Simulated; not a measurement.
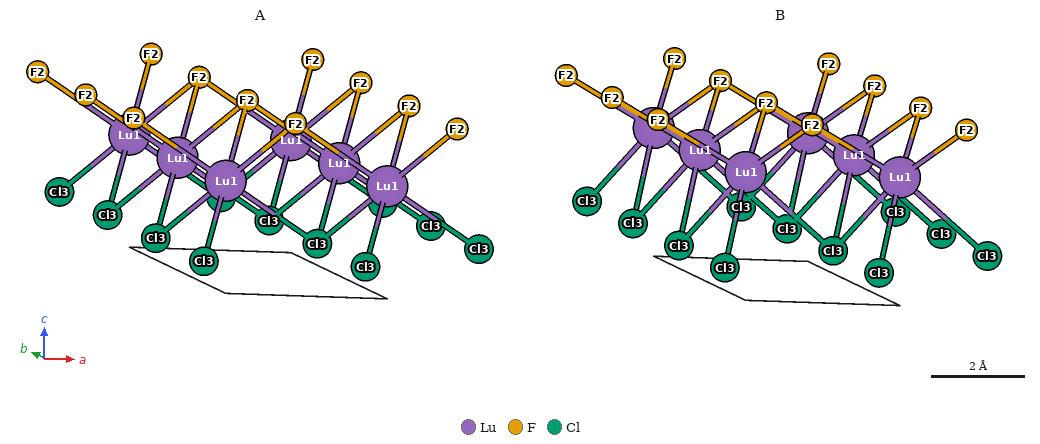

Two geometries of a slab of composition LuClF (coarse preliminary run), drawn at one scale. One is the start of a relaxation, the other its converged end. The picture is a ball-and-stick view of the 1 × 2 repeat of the cell, outlined in the plane, without the vacuum, seen slightly off an axis.

Computed with DFT PBE+D3(BJ), scalar-relativistic, plane waves, PAW. Settings: plane-wave cutoff 420 eV; k-point mesh 6 × 6 × 1; occupations gaussian; smearing width 0.1 eV; collinear spin; cell and atoms relaxed; force threshold 0.05 eV/Å; at most 80 steps.

**Which geometry has the lower energy?**

Structure B is the relaxed one. Lu1 moves most relative to the cell and the layer's centre: 0.19 Å along the normal (+c). By element the largest moves are Lu 0.19 Å, Cl 0.15 Å, F 0.04 Å. In the plane the drawn cell goes a 3.593 → 3.429 Å (−4.6 %), b 7.187 → 6.858 Å (−4.6 %). Some distances before and after: Lu1–F2 2.539 → 2.334 Å, Lu1–Lu1 3.593 → 3.429 Å, Lu1–Cl3 2.539 → 2.679 Å. Among the angles between lasting bonds that change: Cl3–Lu1–Cl3 90.1° → 79.6°, Lu1–Cl3–Lu1 90.1° → 79.6°, F2–Lu1–Cl3 180.0° → 169.6°. Over 6 accepted moves (9 points after the start) the energy falls by 0.558 eV per cell of the calculation. The largest force component goes from 3.1 to 0.00056 eV/Å. At 3 points the geometry stayed and the basis and grid were re-selected for the new cell (energy shift of 4.0 meV per cell of the calculation at most each time). The run took 33 s on 4 threads of Intel(R) Xeon(R) 6975P-C (Granite Rapids) (shared host), peak memory 0.75 GiB.
